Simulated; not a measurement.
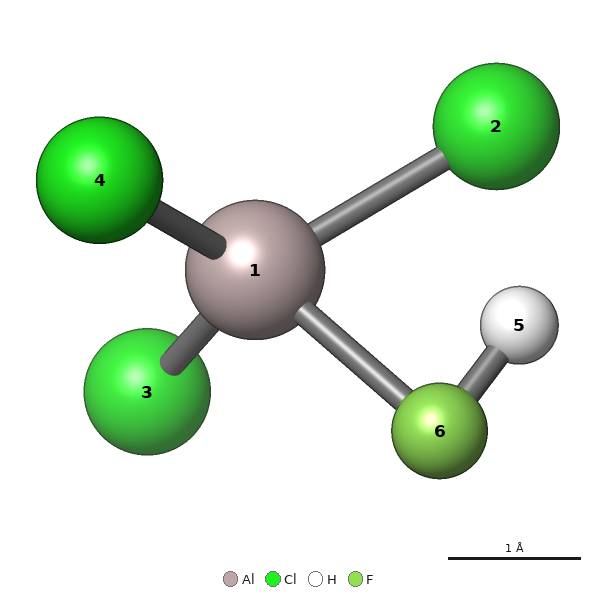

Source: calculation with the program.

Orthographic view with a scale bar. Geometry: start.

Give an XYZ file in the frame of the picture: x to the right, y up, z towards the viewer, origin at the mean of the atomic positions.

```xyz
6
AlCl3FH
Al  -0.54   0.13  -0.13
Cl   1.30   1.22  -0.46
Cl  -1.36  -0.79  -1.80
Cl  -1.72   0.82   1.45
H    1.47  -0.29   0.31
F    0.86  -1.09   0.64
```

The PBE0-D4/def2-SVP run behind this (6 atoms in its input) took 27 s of wall time on 4 threads of Arm Neoverse V1. The host was shared, so the time is rough. The program was a development build.
